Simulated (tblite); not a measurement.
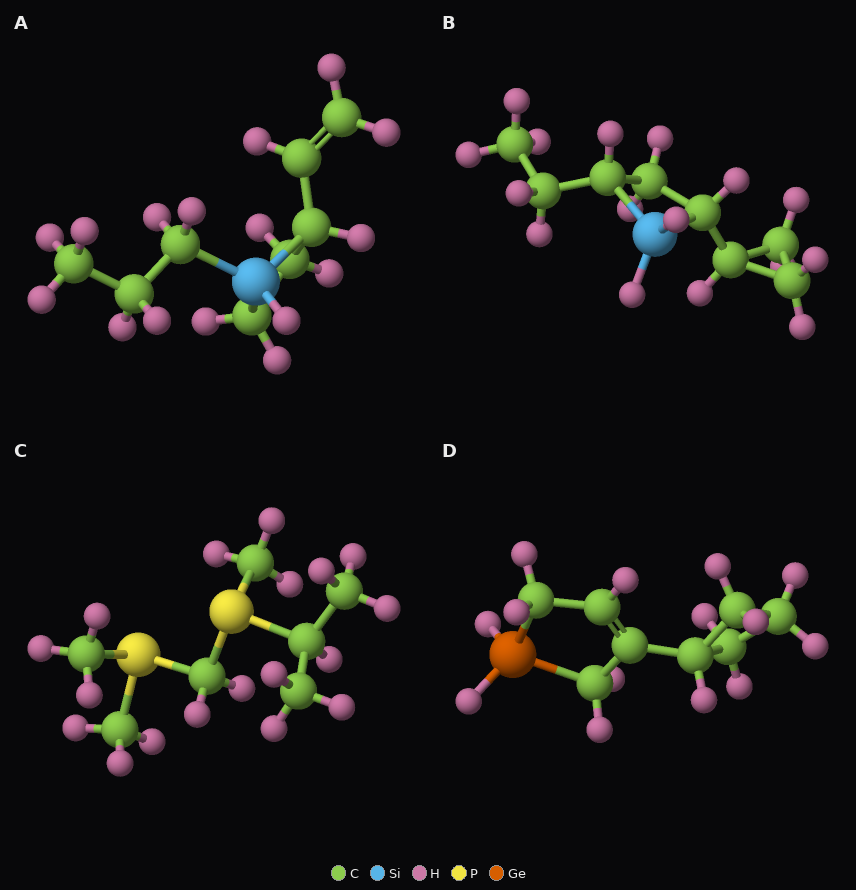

Simulated data, not a measurement (program: tblite).

```xyz
25
charge 0, multiplicity 1
C    -3.1404    1.8125    0.1168
C    -2.3452    0.8044    0.4356
C    -1.9620   -0.2943   -0.4754
C    -1.8825   -1.7006    0.1590
C    -0.5150   -2.1807   -0.3683
Si   -0.1101   -0.4284   -1.0189
C     1.1509    0.5727   -0.0122
C     2.5904    0.1831   -0.3387
C     3.5964    0.9907    0.4725
H    -3.3644    2.6073    0.8077
H    -3.5993    1.8829   -0.8561
H    -1.9015    0.7647    1.4233
H    -2.6247   -0.2944   -1.3415
H    -1.8836   -1.6324    1.2463
H    -2.7106   -2.3435   -0.1364
H     0.1225   -2.6053    0.4039
H    -0.6204   -2.9328   -1.1470
H     0.1427   -0.2953   -2.4601
H     0.9807    0.4339    1.0568
H     1.0176    1.6373   -0.2102
H     2.7320   -0.8804   -0.1376
H     2.7735    0.3408   -1.4031
H     3.4441    0.8299    1.5376
H     4.6142    0.6990    0.2234
H     3.4835    2.0531    0.2676
```

**Which picture belongs to the input above?**

A. The file holds C8H16Si, `C=C[C@@H]1CC[Si@@H]1CCC`.

Time and hardware: 4 timed runs behind this (inputs of 23 to 27 atoms) took 1.1 to 1.6 s of wall time each, on one thread of Arm Neoverse V1 or Arm Neoverse V2. The hosts were shared, so the times are rough.
